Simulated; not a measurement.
# Calculations on CH7BFNOSi

## 1. Relaxation

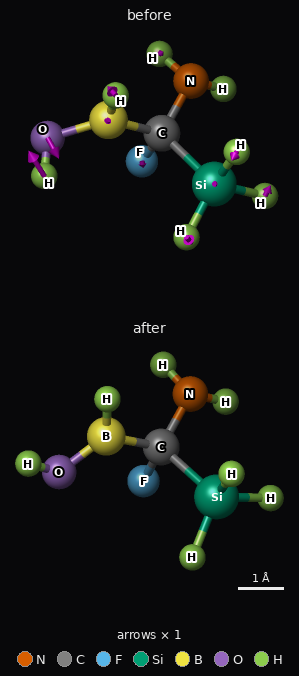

The structure of CH7BFNOSi before (top) and after (bottom) a relaxation, at one scale. The purple arrows give the displacements, at their true length.

Style: ball-and-stick. Shown from a free direction.

The run was meant to prepare an end point of a later path (torsion) calculation, from a guessed geometry; whether the relaxed structure still is that end point isn't judged here.

All numbers below come from an electronic-structure code, RKS CAM-B3LYP-D4/6-31G*. (no spin polarisation; force threshold 0.015 eV/Å; at most 40 steps)

**Describe what moved and what it gained.**

The largest move after the best rigid fit is that of an H atom, 0.78 Å. Largest moves by element: H 0.78 Å, O 0.56 Å, F 0.16 Å, B 0.14 Å, Si 0.09 Å, C 0.03 Å. Near-neighbour distances that change, for instance: B–O 1.485 → 1.348 Å, H–Si 1.398 → 1.481 Å, H–N 1.092 → 1.016 Å, C–F 1.371 → 1.433 Å. Among the angles between lasting bonds that change: B–O–H 103.4° → 112.4°, F–C–Si 109.4° → 103.6°, C–N–H 107.5° → 113.1°. Among other motions, groups turn about B–O by about 90°. After 19 geometry steps the energy has fallen by 132.1 kJ/mol. Largest force component: 3.2 eV/Å at the start, 0.0079 eV/Å at the end. The run took 2.5 min on 2 threads of Intel(R) Xeon(R) Platinum 8259CL CPU @ 2.50GHz (Skylake/Cascade Lake), on a shared host, peak memory 0.32 GiB.

## 2. Relaxation

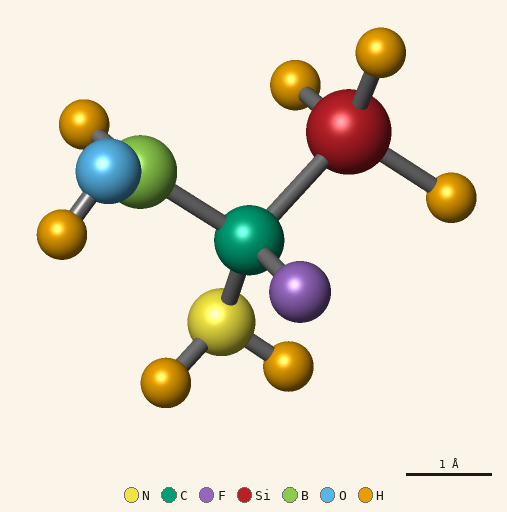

Starting structure of CH₇BFNOSi. The picture is a ball-and-stick view, seen from a free direction.

The run was meant to prepare an end point of a later path (torsion) calculation, from a guessed geometry; whether the relaxed structure still is that end point isn't judged here.

All numbers below come from RKS CAM-B3LYP-D4/6-31G*.

Input file:
```yaml
crystal:
  periodic: [false, false, false]
  atoms:
    - { symbol: "N", position_ang: [-1.6859, -0.0165, -0.1387] }
    - { symbol: C, position_ang: [-0.3422, 0.0298, 0.2812] }
    - { symbol: F, position_ang: [-0.307, 0.0662, 1.6513] }
    - { symbol: Si, position_ang: [0.6001, -1.5026, -0.3349] }
    - { symbol: B, position_ang: [0.4179, 1.2955, -0.3386] }
    - { symbol: O, position_ang: [1.0418, 2.2973, 0.5632] }
    - { symbol: H, position_ang: [-2.1847, 0.8703, 0.2574] }
    - { symbol: H, position_ang: [-2.1708, -0.7842, 0.2679] }
    - { symbol: H, position_ang: [0.4691, -1.5464, -1.7578] }
    - { symbol: H, position_ang: [-0.1386, -2.6985, 0.2485] }
    - { symbol: H, position_ang: [1.9212, -1.4966, 0.1233] }
    - { symbol: H, position_ang: [0.4791, 1.47, -1.4747] }
    - { symbol: H, position_ang: [0.34676, 2.90844, 0.72502] }
basis:
  gaussian: { orbitals: "6-31G*" }
hamiltonian:
  xc: cam_b3lyp
  dispersion: d4
relax:
  f_tol: 0.015
  max_steps: 40
```

Run as
```bash
dft run input.yaml --threads 2 --pin off --max-ram 3072MiB --backend cpu --events-out ev --progress --plain --runs-dir out
```

Question: Where does the relaxation end?

Answer: The energy falls by 1.599 eV in 15 geometry steps. The largest force component goes from 3.3 to 0.0048 eV/Å. The atom that moves furthest after the best rigid fit is H13 (1.23 Å). Largest moves by element: H 1.23 Å, F 0.30 Å, B 0.28 Å, O 0.26 Å, C 0.19 Å, Si 0.12 Å. Some distances before and after: B5–O6 1.485 → 1.341 Å, C2–F3 1.371 → 1.476 Å, Si4–H11 1.398 → 1.481 Å, N1–H7 1.092 → 1.014 Å. Among the angles between lasting bonds that change: C2–N1–H7 107.5° → 114.8°, F3–C2–Si4 109.4° → 102.7°, Si4–C2–B5 106.0° → 112.4°. Among other motions, groups turn about B5–O6 by about 90°.

The structure at the end:

```xyz
13

N    -1.7593   -0.0156   -0.1350
C    -0.3959    0.1638    0.1586
F    -0.1618    0.3194    1.6077
Si    0.5819   -1.4179   -0.2557
B     0.2485    1.4606   -0.4891
O     0.9401    2.2754    0.3212
H    -2.3396    0.8020    0.0187
H    -2.1791   -0.8234    0.3126
H     0.6737   -1.6164   -1.7214
H    -0.1534   -2.5527    0.3583
H     1.9426   -1.3330    0.3230
H     0.1697    1.7169   -1.6515
H     0.8792    1.9138    1.2256
```

The end point in the same view:

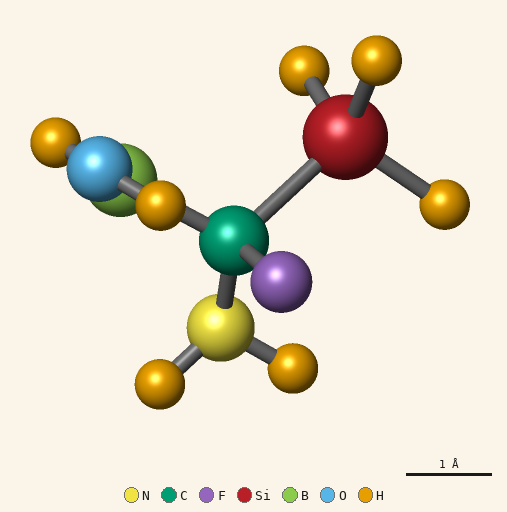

## 3. Path

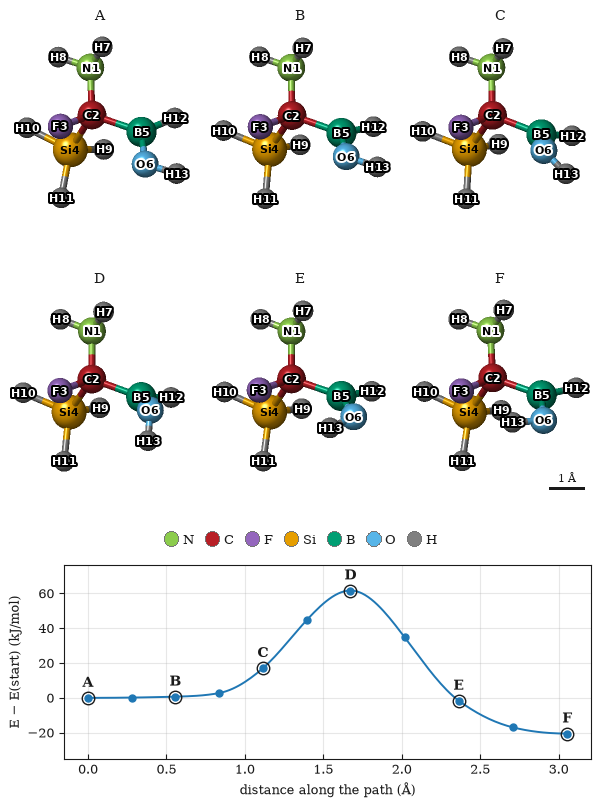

A nudged-elastic-band calculation for CH$_{7}$BFNOSi. Images are numbered from 0 (start) to 10 (end). Frames A to F are images 0, 2, 4, 6, 8, 10. The picture is a ball-and-stick view, seen from a free direction.

Computed with RKS CAM-B3LYP-D4/6-31G*. Settings: 9 movable images; climbing image; force threshold 0.05 eV/Å; iteration limit 18; starting path through a guess of the saddle point.

**Read off the barrier and say what moves.**

The energy climbs by 61.7 kJ/mol to image 6 and then falls by 82.2 kJ/mol, so the end point sits at −20.5 kJ/mol. The motion is a rotation about the B5–O6 bond by about 180°. No bond forms or breaks between the ends. Among the angles between lasting bonds that change up to the highest image: B5–O6–H13 112.4° → 126.3°, C2–B5–O6 118.1° → 120.6°. The band converged in 17 iterations. The largest component of the band force went from 480 to 0.046 eV/Å. The climbing image converged on the top of the path. Its vibrational analysis gives 2 imaginary modes over 30i cm⁻¹, so it isn't confirmed as a transition state.
